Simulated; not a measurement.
A series of calculations on CH₉NSSn

**1. Relaxation**

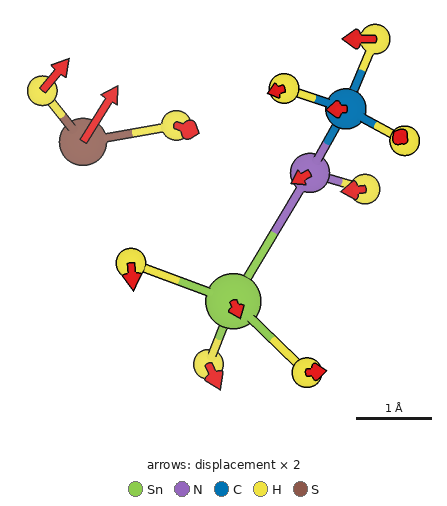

A relaxation of CH₉NSSn. The starting structure is drawn; red arrows show the displacements, magnified 2 times. The two geometries are superimposed by the best rigid fit.

A ball-and-stick model, seen at a tilt.

The run was meant to prepare an end point of a later path (reaction) calculation, from a guessed geometry; whether the relaxed structure still is that end point isn't judged here.

Theory: RKS PBE0/def2-SVP. Set-up: no spin polarisation; force threshold 0.03 eV/Å; at most 50 steps.

> Atoms of which element are displaced furthest, and by how much?

Sulfur: up to 0.46 Å, against 0.29 Å for hydrogen.

> What happened in the run?

The largest move after the best rigid fit is that of the S atom, 0.46 Å. By element the largest moves are S 0.46 Å, H 0.29 Å, C 0.16 Å, N 0.16 Å, Sn 0.15 Å. Some distances before and after: H–S 1.360 → 1.381 Å, N–Sn 2.089 → 2.070 Å, H–Sn 1.728 → 1.723 Å. Over 7 accepted moves (8 points after the start) the energy falls by 1.25 kcal/mol. Largest force component: 0.4 eV/Å at the start, 0.0093 eV/Å at the end. The line search rejected the trial step at point 2 of the run, counted from 0. The run took 41 s on 2 threads of Arm Neoverse V1, with other jobs on the host, peak memory 0.3 GiB.

Limits of the set-up: the start holds two separate molecules, 2.3 Å apart at their closest, whose relative position is a soft coordinate and is computed without a dispersion correction.

**2. Relaxation**

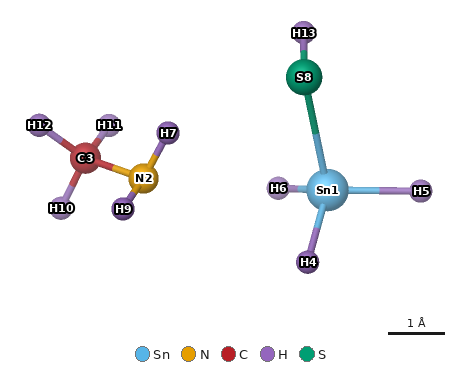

This is the input geometry for a relaxation of CH₉NSSn. A ball-and-stick model, seen face on.

The run was meant to prepare an end point of a later path (reaction) calculation, from a guessed geometry; whether the relaxed structure still is that end point isn't judged here.

These are results of RKS PBE0/def2-SVP, not measurements.

Input
```yaml
crystal:
  periodic: [false, false, false]
  atoms:
    - { symbol: Sn, position_ang: [-0.859299, 0.737299, 1.972135] }
    - { symbol: "N", position_ang: [0.159228, 0.286123, -1.237008] }
    - { symbol: C, position_ang: [0.125905, -0.952221, -1.982814] }
    - { symbol: H, position_ang: [-1.343094, 2.12858, 1.114369] }
    - { symbol: H, position_ang: [-1.314173, 0.906182, 3.624196] }
    - { symbol: H, position_ang: [-1.47408, -0.736871, 1.372287] }
    - { symbol: H, position_ang: [0.999904, 0.356932, -0.662949] }
    - { symbol: S, position_ang: [1.581995, 0.708708, 1.909008] }
    - { symbol: H, position_ang: [0.16313, 1.089955, -1.860527] }
    - { symbol: H, position_ang: [-0.804943, -1.01812, -2.568415] }
    - { symbol: H, position_ang: [0.118408, -1.805433, -1.285942] }
    - { symbol: H, position_ang: [0.969004, -1.111691, -2.685941] }
    - { symbol: H, position_ang: [1.678116, -0.589542, 2.291801] }
basis:
  gaussian: { orbitals: def2-SVP }
hamiltonian:
  xc: pbe0
relax:
  f_tol: 0.03
  max_steps: 50
```

Launched with:
```bash
dft run input.yaml --threads 2 --pin off --max-ram 3072MiB --backend cpu --events-out ev --progress --plain --runs-dir out
```

Q: What does the optimiser find from here?

A: Over 30 accepted moves (37 points after the start) the energy falls by 0.120 eV. Largest force component: 0.15 eV/Å at the start, 0.029 eV/Å at the end. The line search rejected the trial steps at points 2, 9, 13, 18, 21, 23, 29 of the run, counted from 0. The forces were under the threshold at step 24 (counted from 0), but the run went on from there. H10 moves most after the best rigid fit: 0.95 Å. Largest moves by element: H 0.95 Å, S 0.93 Å, Sn 0.49 Å, C 0.31 Å, N 0.20 Å. Some distances before and after: Sn1–N2 3.397 → 2.802 Å, Sn1–H5 1.722 → 1.738 Å, Sn1–H4 1.705 → 1.715 Å, Sn1–H6 1.706 → 1.714 Å. Among the angles between lasting bonds that change: H4–Sn1–S8 106.3° → 112.9°, H5–Sn1–S8 106.9° → 101.0°, H6–Sn1–S8 109.9° → 113.7°. Among other motions, groups turn about Sn1–S8 by about 80°.

Final geometry:

```xyz
13

Sn   -0.7658    0.5847    1.5163
N     0.1778    0.4396   -1.1178
C     0.1679   -0.8977   -1.6850
H    -0.9181    2.2003    0.9626
H    -1.1854    0.6000    3.2031
H    -1.8227   -0.5353    0.7628
H     1.1238    0.8202   -1.0939
S     1.5533   -0.1720    1.6180
H    -0.3815    1.0838   -1.6754
H    -0.8573   -1.3004   -1.6652
H     0.7879   -1.5597   -1.0611
H     0.5381   -0.9592   -2.7254
H     1.5822   -0.3043    2.9612
```

The end point in the same view:

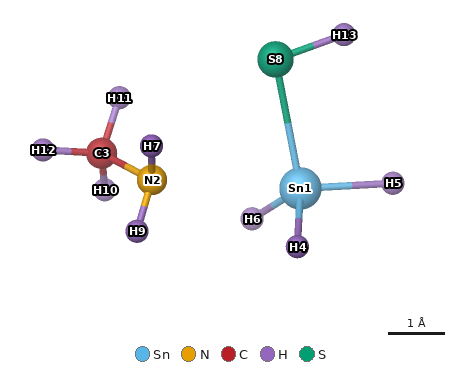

Limits of the set-up: the start holds two separate molecules, 2.7 Å apart at their closest, whose relative position is a soft coordinate and is computed without a dispersion correction.

**3. Path**

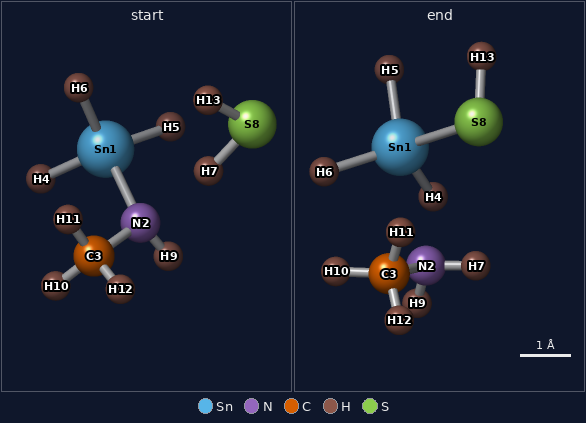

The two relaxed end points of a path for CH9NSSn. The picture is a ball-and-stick view, seen from a free direction.

The calculation used RKS PBE0/def2-SVP.

Run with 5 movable images; climbing image; force threshold 0.05 eV/Å; iteration limit 60.

Start:
```xyz
13

Sn   -1.3176    0.6763    0.9238
N     0.0837    0.4189   -0.5779
C    -0.1324   -0.6275   -1.5597
H    -2.8830    0.8812    0.2348
H    -0.8396    2.0659    1.7893
H    -1.2677   -0.7592    1.8476
H     1.6638    0.1499    0.5622
S     2.5911    0.0083    1.5754
H     0.3039    1.3041   -1.0320
H    -1.0145   -0.4824   -2.2152
H    -0.2618   -1.5980   -1.0526
H     0.7498   -0.7312   -2.2145
H     2.3243   -1.3065    1.7191
```

End:
```xyz
13

Sn   -0.7260    0.5813    1.5370
N     0.1703    0.4512   -1.1143
C     0.1177   -0.8770   -1.7001
H    -0.8470    2.2081    1.0089
H    -1.1172    0.5824    3.2308
H    -1.8227   -0.5011    0.7857
H     1.1258    0.8080   -1.1009
S     1.5750   -0.2339    1.5890
H    -0.3818    1.1172   -1.6532
H    -0.9168   -1.2544   -1.6688
H     0.7311   -1.5631   -1.0961
H     0.4691   -0.9325   -2.7473
H     1.6226   -0.3863    2.9296
```

### Predict the minimum-energy path and its barrier.

The highest point, image 1, lies 0.20 eV above the start and 1.12 eV above the end; the end is at −0.92 eV relative to the start. Breaking: H7–S8 (1.38 → 1.63 at the top → 2.92 Å), Sn1–N2 (2.07 → 2.14 at the top → 2.80 Å). Forming: N2–H7 (1.97 → 1.31 at the top → 1.02 Å), Sn1–S8 (4.02 → 3.27 at the top → 2.44 Å). The band is converged. At the top, the vibrational analysis gives one imaginary mode (790i cm⁻¹), as a transition state must have.

Energies of the converged images:

```csv
image,path (Å),E (eV)
0,0.00,0.000
1,1.16,0.198
2,2.43,-0.359
3,3.69,-0.621
4,4.96,-0.816
5,6.23,-0.857
6,7.50,-0.925
```

The geometry at the top of the path:

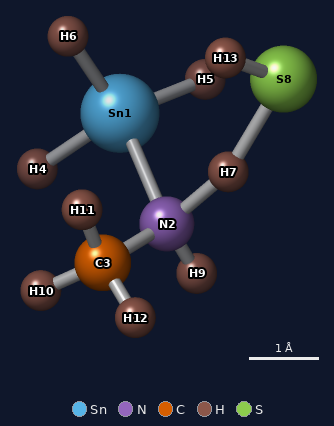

Cost: 9 min on 2 threads of Arm Neoverse V1 (shared host), peak memory 0.33 GiB.
